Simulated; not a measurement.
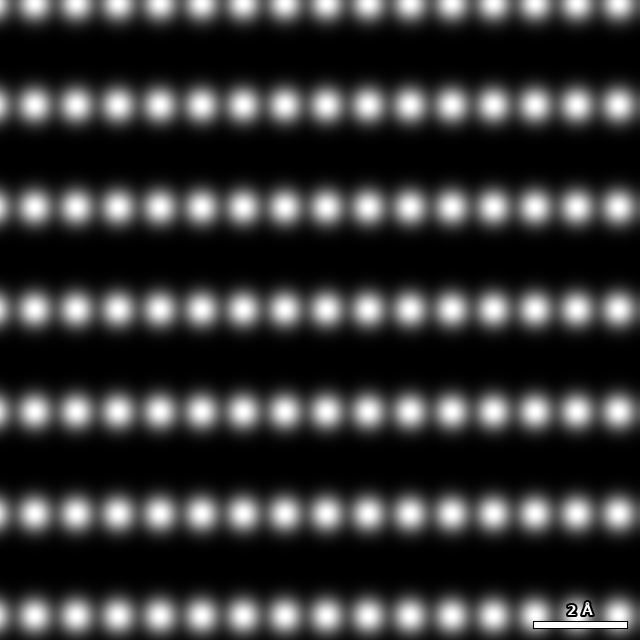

HAADF-like image of W (Im-3m, No. 229) along [211]. Simulated incoherent Z contrast: every atom adds Z^1.7 spread by a probe of 0.50 Å full width; channelling and multiple scattering are left out. The display is stretched by a gamma of 0.65; percentages refer to the linear signal. Atomic positions: the input geometry of an electronic-structure calculation (not necessarily at equilibrium).

Describe what the image shows.

Answer. The columns repeat on a rectangular net of 0.91 × 2.23 Å (plane group p2mm). All columns are alike (W). The shortest distance between visible columns is 0.91 Å in projection. Along the beam the structure repeats every 7.74 Å (by the cell; the image doesn't show it).

Run time: a run of the PBE single point behind this took 1.8 s of wall time on 2 threads (processor not recorded). The program was a development build.
